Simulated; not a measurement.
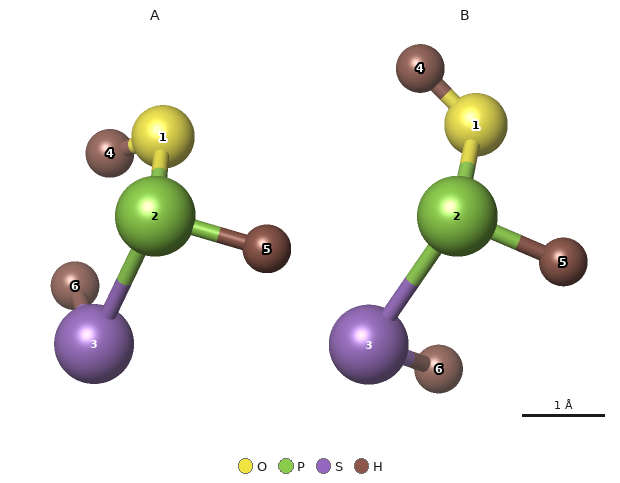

Two geometries of PH3SO, drawn at one scale. One is the start of a relaxation, the other its converged end. A ball-and-stick model, seen from a free direction.

Method: RKS LDA/def2-mTZVP. (no spin polarisation; force threshold 0.015 eV/Å; at most 40 steps)

### Which geometry has the lower energy?

Structure B is the relaxed one. The run was meant to prepare an end point of a later path (torsion) calculation, from a guessed geometry; whether the relaxed structure still is that end point isn't judged here. H6 moves most after the best rigid fit: 1.23 Å. Largest moves by element: H 1.23 Å, S 0.44 Å, O 0.21 Å, P 0.20 Å. Some distances before and after: O1–P2 1.579 → 1.666 Å, O1–H4 0.921 → 0.979 Å, P2–S3 2.084 → 2.132 Å, S3–H6 1.379 → 1.370 Å. Bond angles that change, for instance: O1–P2–S3 93.7° → 105.2°, O1–P2–H5 98.3° → 92.7°, P2–S3–H6 97.1° → 99.3°. Among other motions, groups turn about P2–S3 by about 70°, O1–P2 by about 65°. The energy falls by 0.999 eV in 11 accepted moves (13 points after the start). Largest force component: 2.7 eV/Å at the start, 0.0088 eV/Å at the end. The line search rejected the trial steps at points 10, 12 of the run, counted from 0. Cost: 18 s on 1 thread of Intel(R) Xeon(R) Platinum 8375C CPU @ 2.90GHz (Ice Lake), on a shared host, peak memory 0.14 GiB.
